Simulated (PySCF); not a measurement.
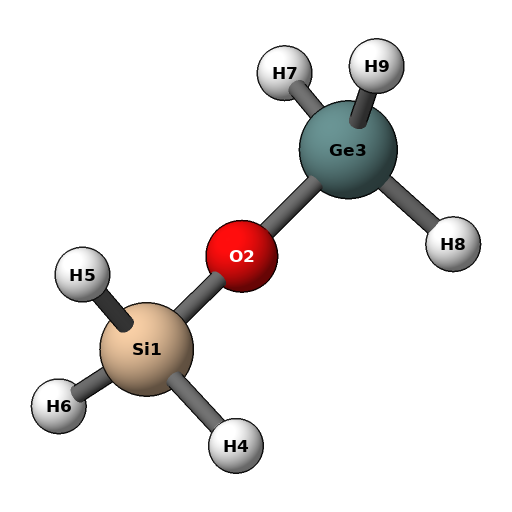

The questions are on isotropic NMR shieldings of the H atoms. Geometry: a frame of a GFN2-xTB molecular-dynamics simulation, not a minimum. Level of theory: GIAO PBE0/pcSseg-1 NMR shielding, non-relativistic, gas phase (PySCF 2.14.0).

Which H atom is the most shielded (lowest chemical shift)?

H6 (27.81 ppm).

Which H atom is the least shielded (highest chemical shift)?

H4 (24.90 ppm).

How wide is the range of H shifts?

2.91 ppm.

List the isotropic NMR shieldings of the H atoms.

```csv
atom,σ (ppm)
H4,24.90
H5,26.11
H6,27.81
H7,26.36
H8,25.62
H9,26.07
```

The PBE0/pcSseg-1 NMR shielding run behind this (9 atoms in its input) took 16 s of wall time on one thread (processor not recorded).
